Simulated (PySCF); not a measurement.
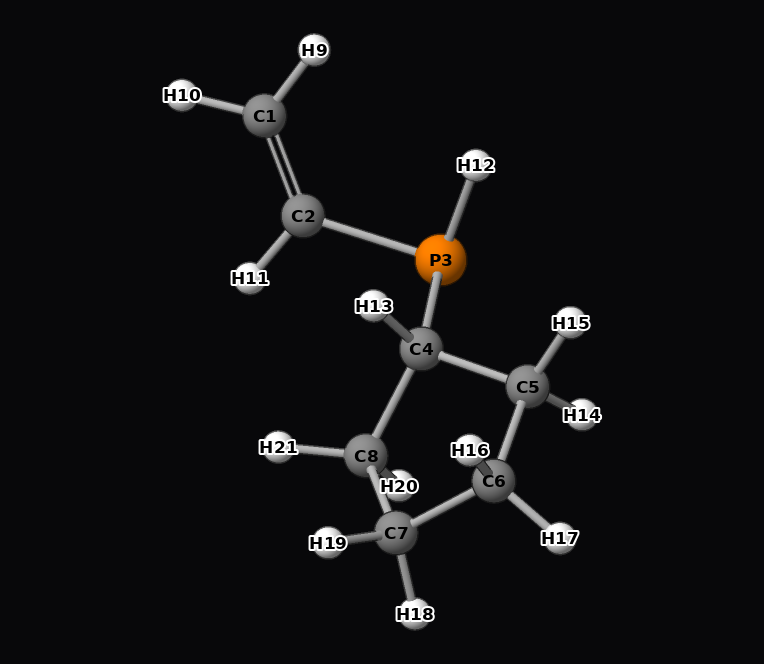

The questions are on isotropic NMR shieldings of the C atoms. The computed structure is the end point of a PBE0-D3(BJ)/def2-SVP optimisation. No frequency run is at hand to confirm it as a minimum. Level of theory: GIAO PBE0/pcSseg-1 NMR shielding, non-relativistic, IEF-PCM dichloromethane (PySCF 2.14.0).

Which C atom is the most shielded (lowest chemical shift)?

C7 (159.2 ppm).

Which C atom is the least shielded (highest chemical shift)?

C2 (38.8 ppm).

How wide is the range of C shifts?

120.4 ppm.

List the isotropic NMR shieldings of the C atoms.

| atom | σ (ppm) |
| --- | --- |
| C1 | 52.1 |
| C2 | 38.8 |
| C4 | 144.8 |
| C5 | 148.8 |
| C6 | 157.7 |
| C7 | 159.2 |
| C8 | 151.0 |

Time and hardware: the PBE0/pcSseg-1 NMR shielding run behind this (21 atoms in its input) took 31 s (wall time) on one thread of Intel Xeon 6975P-C, with a peak memory of 1.2 GiB. The host was shared with other jobs, which can slow a run.
